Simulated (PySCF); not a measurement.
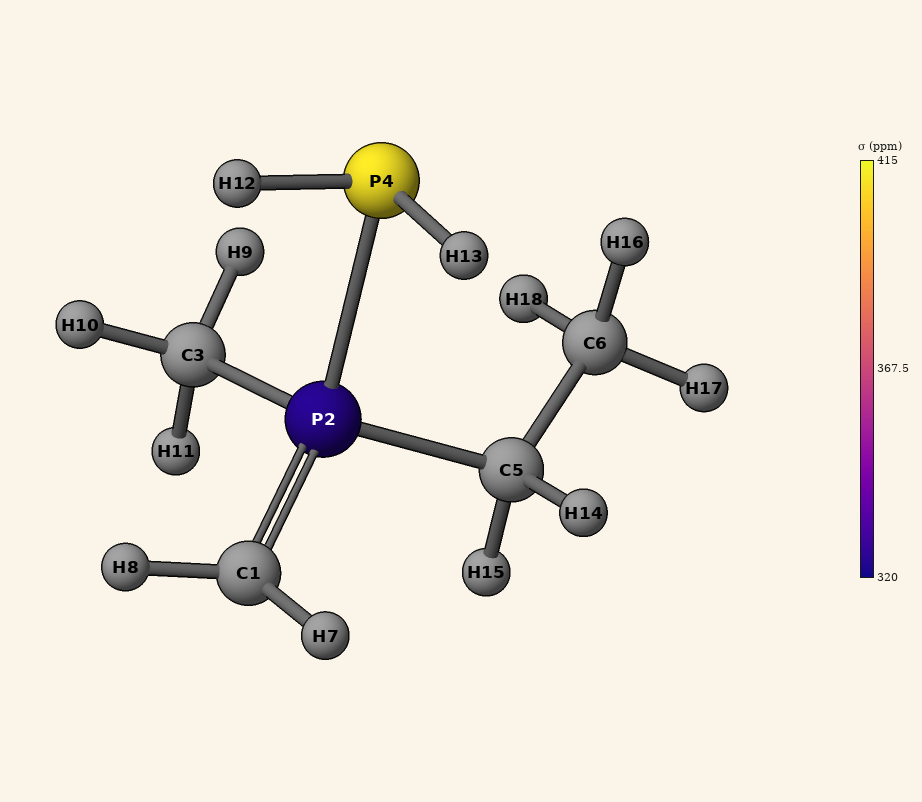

Atoms are coloured by their isotropic NMR shieldings (P only, the others grey). The geometry was computed by an optimisation with PBE0-D3(BJ)/def2-SVP. No frequency run is at hand to confirm it as a minimum. Level of theory: GIAO mPW1PW91/pcSseg-1 NMR shielding, non-relativistic, gas phase (PySCF 2.14.0).

List the isotropic NMR shieldings of the P atoms.

```json
{"atom": "P2", "σ (ppm)": "324.4"}
{"atom": "P4", "σ (ppm)": "410.5"}
```

The mPW1PW91/pcSseg-1 NMR shielding run behind this (18 atoms in its input) took 28 s (wall time) on one thread of Intel Xeon Platinum 8488C, with a peak memory of 0.87 GiB. The host was shared, so the time is rough.
